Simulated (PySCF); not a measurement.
## Electronic structure of C4H3F5O (SMILES FC(F)O/C=C\C(F)(F)F) in real space

```xyz
13

F    -2.5780    1.3772   -0.4598
C    -2.1822    0.0892   -0.3918
F    -2.6750   -0.5178   -1.4747
O    -0.8260    0.0061   -0.4172
C    -0.1652   -0.1754    0.7526
C     1.1601   -0.1740    0.8203
C     2.0247    0.0481   -0.3851
F     1.7830   -0.8294   -1.3687
F     3.3240   -0.0734   -0.0759
F     1.8719    1.2709   -0.9144
H    -2.6454   -0.3576    0.5105
H    -0.7736   -0.3325    1.6369
H     1.6773   -0.3310    1.7497
```

Geometry: GFN2-xTB.

These are results of PBE0/def2-SVPD, SCF density, gas phase (PySCF), not measurements.

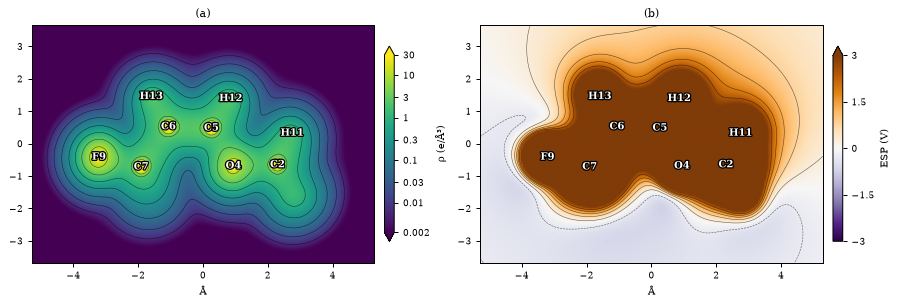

Figure 1. (a) total electron density; (b) molecular electrostatic potential on the plane of atoms C5, C6 and H13.

Interpret the plot.

Answer. The section cuts through C, O, F and H sites. C–C (1.33 Å): ρ at the midpoint is about 2.3 e/Å³. C–F (1.34 Å): ρ at the midpoint is about 2.4 e/Å³, with its minimum of 1.9 e/Å³ about 0.5 Å from C. C–O (1.36 Å): the density is about 2.3 e/Å³ at the midpoint, with its minimum of 1.9 e/Å³ about 0.5 Å from C. C–H (1.08 Å): ρ at the midpoint is about 2 e/Å³. C–C (1.50 Å): ρ at the midpoint is about 1.8 e/Å³. In this plane, outside the dense part of the molecule, the potential is most negative (−0.7 V) near O4.

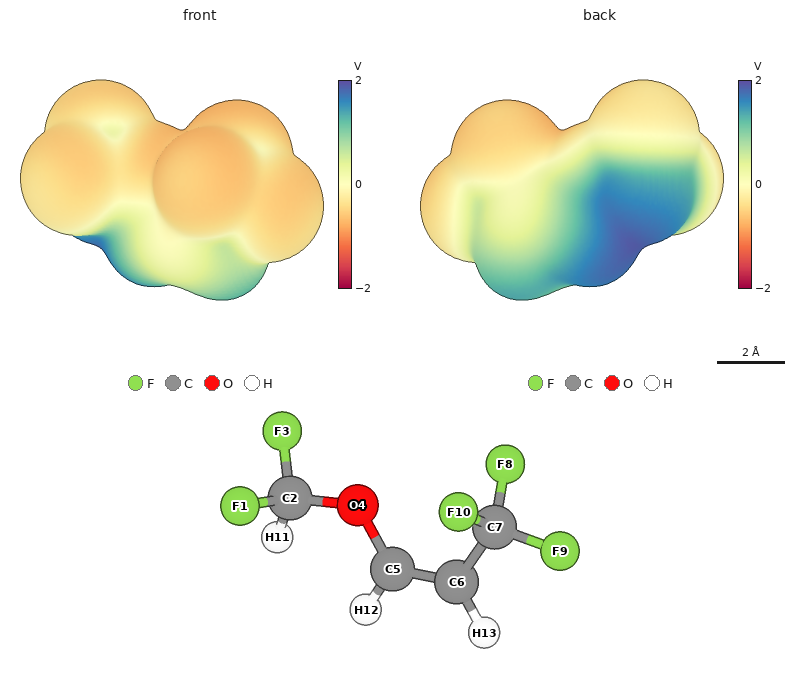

Figure 2. The electrostatic potential painted on the density surface at 0.001 e/bohr³, seen from the front and from behind; the colour scale runs from red (negative) to blue (positive). The bare structure is drawn below in the same view.

Which sites attract a positive test charge, and which a negative one?

Answer. A positive charge is drawn to the negative regions and a negative charge to the positive ones. The most negative region (about −0.7 V) lies over O4, F8 and F10, the most positive (about +1.9 V) over H11 and H12.

What dipole moment does the calculation give?

Answer. Its dipole moment is 4.36 D.

Run time: the TDDFT PBE0/def2-SVPD run behind this (13 atoms in its input) needed 1.9 min (wall time) on one thread of Arm Neoverse N1, with a peak memory of 0.97 GiB. The host was shared, so the time is rough.
